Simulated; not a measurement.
# The potential across Cs/Al(111)

A slab of Cs/Al(111) between vacuum on both sides (PBE, 4 × 4 k-points in the plane). The curve is the electrostatic potential energy of an electron, averaged over planes parallel to the surface; zero is the Fermi level.

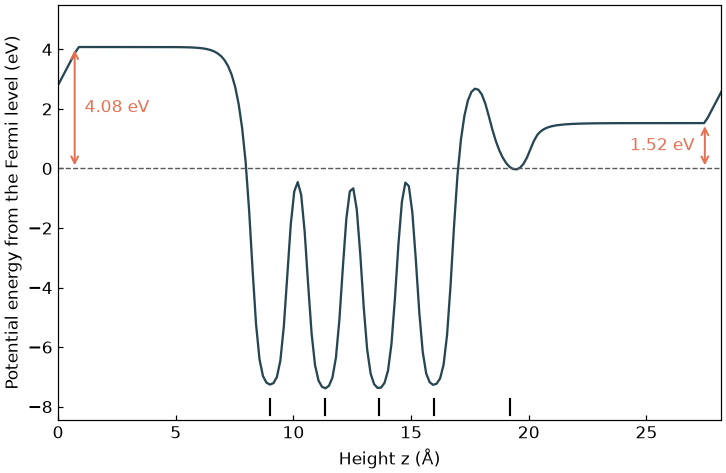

Away from the slab the potential is flat, and its height above the Fermi level is the work function: 1.52 eV on the upper face and 4.08 eV on the lower one. The difference of 2.56 eV is the step that the slab's dipole makes between its two sides. The kink at the cell's edge is the counter-step of the dipole correction. The ticks at the foot mark the five atomic layers, the adsorbate among them, 10.2 Å from the first to the last. There is one Cs atom to 63.9 Å² of surface. Cs sits on the upper face alone, in fcc hollows; whether it would rather sit elsewhere isn't told here. The lower face is bare. Near the atoms the curve depends on how their cores are smoothed; only its flat parts count here. With so few layers the work function can still change by about a tenth of an eV as the slab grows.

Unless a measurement is named, the values are calculated.

Run time: 2.1 min on 2 threads of Arm Neoverse V1, shared host (relaxation of atoms, PBE, CsAl36, 37 atoms, k-mesh 4×4×1, cutoff 420 eV).
